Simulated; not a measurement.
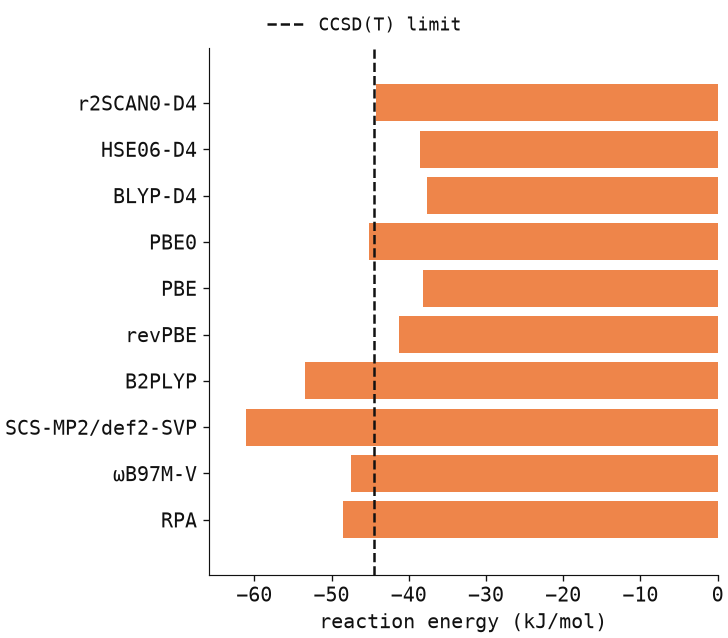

Electronic reaction energy of CH₈BFSi₂ (FB([SiH3])C[SiH3]) + H₂ ([H][H]) → CH₆BFSi (FBC[SiH3]) + SiH₄ ([SiH4]) (SMILES in brackets) at several levels (functionals in def2-TZVPP unless a basis is named), isolated molecules at PBE0-D4 triple-zeta geometries, minima by their frequencies, no zero-point or thermal terms. The line is frozen-core CCSD(T) at the basis limit (MP2 extrapolated from triple and quadruple zeta, plus CCSD(T) less MP2 in a smaller set). B2PLYP and RPA hold a correlation term that converges slowly with the basis, so part of the distance to the limit is basis error. No dispersion term is added to PBE0, PBE, revPBE and B2PLYP. The distance of SCS-MP2/def2-SVP to the limit includes basis error.

Which level comes closest to the line (CCSD(T) limit), and which misses most?

Answer. Closest r2SCAN0-D4 (−44.2 kJ/mol), against −44.5 kJ/mol; farthest SCS-MP2/def2-SVP (−61.0 kJ/mol).

What do zero-point energy and temperature add?

Answer. Zero-point change 13.6 kJ/mol; at 298.15 K and 1 bar the CCSD(T) limit plus thermal terms gives an enthalpy of reaction of −36.0 and a free energy of −38.1 kJ/mol (harmonic PBE0-D4 modes, ideal gas).

Caveats: one conformer of each flexible molecule.
